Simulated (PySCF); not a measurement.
## Excited-state calculation, with input and output: C2H7NOSi

- system: C2H7NOSi, SMILES CC(=O)N[SiH3]
- method: TDDFT PBE0/def2-SVPD, vertical, gas phase, core orbitals frozen in the response (PySCF 2.14.0)

The geometry comes from this level: GFN2-xTB.

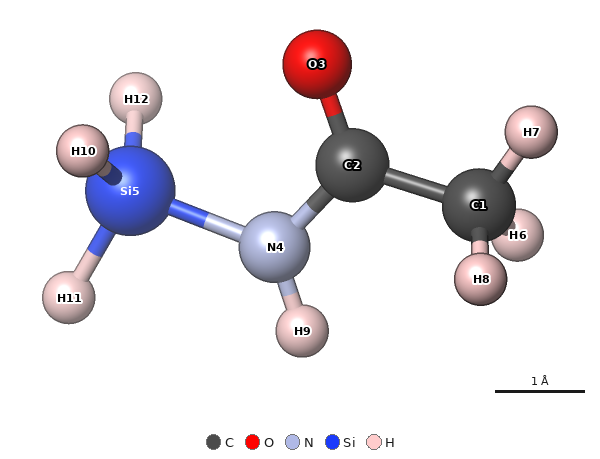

Figure 1. The structure (ball-and-stick view, seen at a tilt; atoms are numbered from 1 in the order of the input).

**Input**
```
{"job": {"kind": "uv", "xc": "PBE0", "basis": "def2-SVPD", "nstates": 6, "ntriplets": 2}, "charge": 0, "multiplicity": 1}
C      1.966906     0.275403     0.274104
C      0.467911     0.336985     0.428345
O     -0.107026     1.023297     1.251120
N     -0.270667    -0.416506    -0.409946
Si    -2.004392    -0.253604    -0.165782
H      2.247229     0.632353    -0.715680
H      2.439168     0.898392     1.028290
H      2.310585    -0.751584     0.382904
H      0.187553    -0.989219    -1.099388
H     -2.336059    -0.726165     1.171050
H     -2.516667    -1.158373    -1.200526
H     -2.383343     1.128337    -0.426387
```

The first line tells a small driver script what to run in PySCF; the rest is the geometry in Å.

Machine: 1 CPU thread, shared host.

Launched with:
```bash
OMP_NUM_THREADS=1 python <driver script> task.json out
```

**Output**
```
coarse grid: 10288 points
cycle   1  E = -499.1413640674  dE =  5.804e-01  |g| = 7.813e-01  |ddm| = 4.450e+00
cycle   2  E = -498.7049318158  dE =  4.364e-01  |g| = 1.653e+00  |ddm| = 2.622e+00
cycle   3  E = -499.2609025177  dE = -5.560e-01  |g| = 1.978e-01  |ddm| = 2.017e+00
cycle   4  E = -499.2682954582  dE = -7.393e-03  |g| = 7.820e-02  |ddm| = 2.862e-01
cycle   5  E = -499.2695103349  dE = -1.215e-03  |g| = 1.907e-02  |ddm| = 9.520e-02
cycle   6  E = -499.2695945371  dE = -8.420e-05  |g| = 3.481e-03  |ddm| = 2.701e-02
cycle   7  E = -499.2695973521  dE = -2.815e-06  |g| = 6.040e-04  |ddm| = 5.605e-03
final grid: 94152 points
cycle   8  E = -499.3355754839  dE = -5.611e-06  |g| = 1.105e-02  |ddm| = 6.862e-02
cycle   9  E = -499.3355054840  dE =  7.000e-05  |g| = 2.184e-02  |ddm| = 2.912e-02
cycle  10  E = -499.3355994555  dE = -9.397e-05  |g| = 1.576e-03  |ddm| = 1.962e-02
cycle  11  E = -499.3356000401  dE = -5.847e-07  |g| = 1.048e-04  |ddm| = 2.221e-03
cycle  12  E = -499.3356000431  dE = -2.962e-09  |g| = 4.331e-05  |ddm| = 2.804e-04
cycle  13  E = -499.3356000435  dE = -4.653e-10  |g| = 1.536e-05  |ddm| = 8.299e-05
```

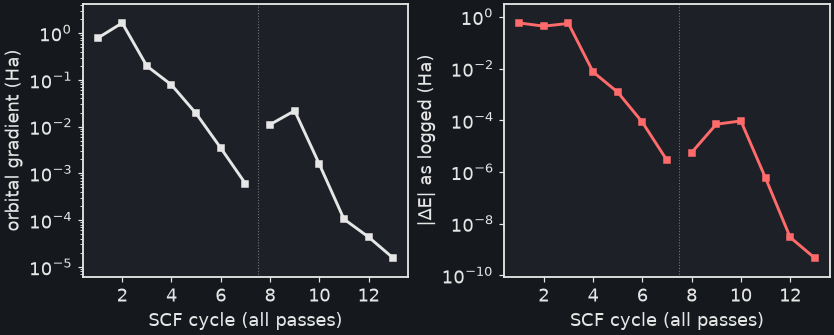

Figure 2. Convergence of the self-consistent field: orbital gradient and size of the energy change against the SCF cycle. The dotted line marks the change from a coarse to the final integration grid. The first 7 cycles use a coarse grid, the final grid takes over at cycle 8, and the field converges after 13 cycles in all.

```
converged SCF energy = -499.3356000435

Static polarisability (au): isotropic 61.973, principal 50.259 61.504 74.155

Singlet excitations
state   eV       nm        f      main configurations
  1   5.7615    215.2   0.00037   H->L+1 0.97
  2   6.7544    183.6   0.01616   H->L 0.90, H-1->L+1 0.09
  3   6.8429    181.2   0.00049   H-1->L 0.98
  4   7.1859    172.5   0.12509   H-1->L+1 0.74, H->L 0.09
  5   7.7392    160.2   0.06749   H->L+2 0.89
  6   7.7601    159.8   0.00270   H-1->L+2 0.88

Triplet excitations (Tamm-Dancoff, eV): 5.2600 5.5753
```

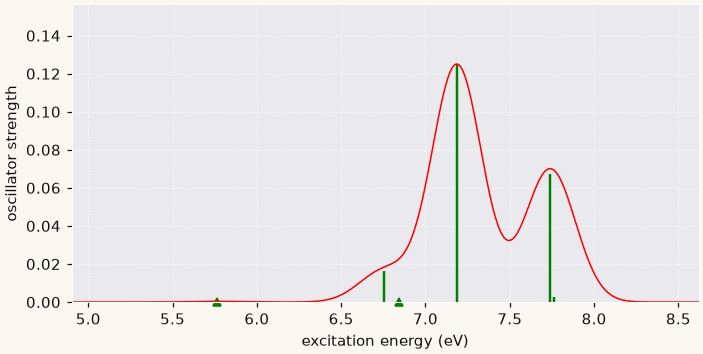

Figure 3. Computed excitations as sticks (degenerate states added up, dark ones marked on the axis), with a Gaussian envelope of 0.35 eV full width at half maximum, scaled to the tallest. Of the 6 states the lowest lies at 5.76 eV (f = 0.000); the strongest line is at 7.19 eV, or 173 nm (f = 0.125).

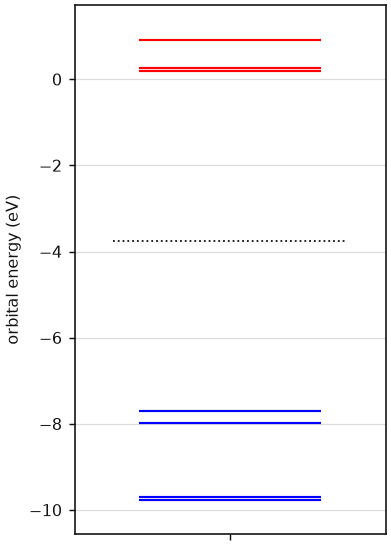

Figure 4. Orbital energies near the frontier; the dotted line parts filled from empty levels, and levels within 0.02 eV of each other stand side by side. Highest filled −7.71 eV, lowest empty 0.18 eV, 7.89 eV apart.

**Key numbers**

```json
{"quantity": "outcome", "value": "converged"}
{"quantity": "total energy", "value": "−499.335600 hartree"}
{"quantity": "HOMO", "value": "−7.71 eV"}
{"quantity": "LUMO", "value": "0.18 eV"}
{"quantity": "dipole moment", "value": "3.43 D"}
{"quantity": "mean polarisability", "value": "61.97 a.u."}
{"quantity": "lowest singlet excitation", "value": "5.76 eV"}
{"quantity": "wall time", "value": "14 s"}
{"quantity": "peak memory", "value": "0.7 GiB"}
```

Hardware used: one thread of Arm Neoverse V1. The machine was shared with other jobs.
